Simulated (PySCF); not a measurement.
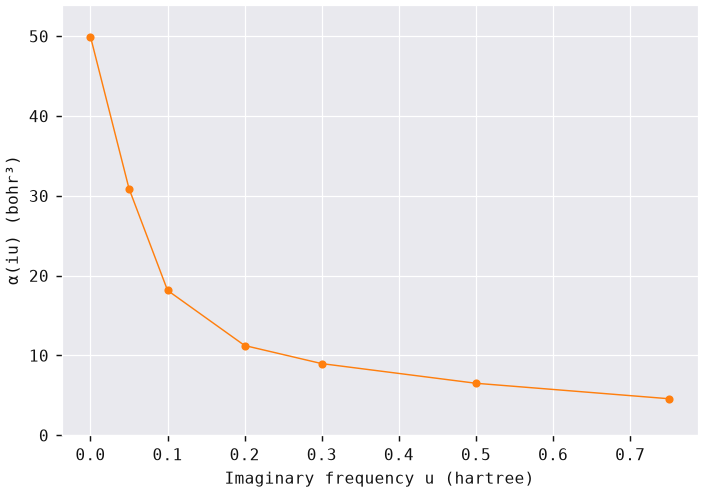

Dipole polarisability at imaginary frequency of Br⁺ ([Ar] 3d¹⁰ 4s² 4p³ 4d). Coupled response at the PBE0 level; PySCF, def2-TZVPPD, non-relativistic, unrestricted single determinants, no spin-orbit coupling.

> Describe the response.

The static dipole polarisability is 50.0 bohr³; α(iu) falls to half of it near u = 0.069 hartree. The Casimir–Polder integral gives C₆ = 169 hartree bohr⁶ for two such species.
